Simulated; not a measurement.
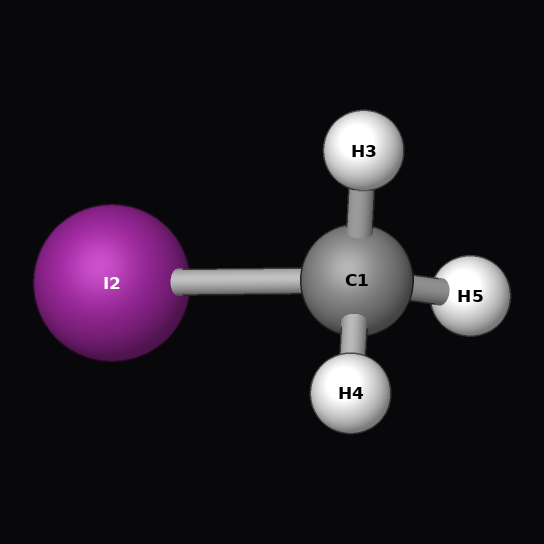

The questions are on Mulliken charges. The computed structure is the end point of a PBE0-D4/def2-TZVP optimisation. No frequency run is at hand to confirm it as a minimum. Level of theory: RKS PBE0-D4/def2-TZVP, core potentials on I.

Give the Mulliken charges atom by atom.

| atom | value (e) |
| --- | --- |
| C1 | −0.41 |
| I2 | −0.07 |
| H3 | 0.16 |
| H4 | 0.16 |
| H5 | 0.16 |

Mulliken values depend strongly on the basis set and can even reverse the polarity of a bond.

Time and hardware: the PBE0-D4/def2-TZVP relaxation behind this (5 atoms in its input) needed 4.2 s on 4 threads of Intel Xeon Platinum 8488C. The host was shared with other jobs. The program was a development build.
